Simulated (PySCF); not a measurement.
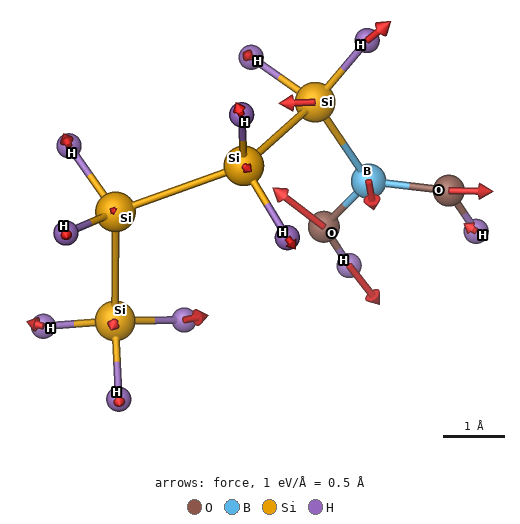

Starting geometry of BSi₄H₁₁O₂ with the computed forces as red arrows. The picture is a ball-and-stick view, seen from a free direction.

The start comes from GFN2-xTB. Its atoms were then displaced at random by about 0.01 Å.

All numbers below come from PBE0-D3(BJ)/def2-SVP geometry optimisation, gas phase (PySCF). 

What follows when this structure is relaxed?

It isn't relaxed: the largest force vector, on an O atom, is 2.35 eV/Å. The final displacements have little in common with the starting forces (cosine between the two patterns −0.10). An H atom moves most after the best rigid fit: 2.30 Å. Largest moves by element: H 2.30 Å, O 2.05 Å, Si 0.64 Å, B 0.49 Å. Near-neighbour distances that change, for instance: B–Si 1.959 → 2.034 Å, H–Si 1.440 → 1.500 Å, H–O 0.929 → 0.965 Å, Si–Si 2.317 → 2.347 Å. Among the angles between lasting bonds that change: H–Si–H 100.8° → 108.4°, Si–Si–Si 115.6° → 108.5°, Si–Si–H 103.0° → 109.4°. Among other motions, groups turn about B–Si by about 70°, Si–Si by about 35°, Si–Si by about 25°. The energy falls by 0.401 eV in 43 geometry steps. The run took 14 min on 1 thread of Arm Neoverse V1, with other jobs on the host.
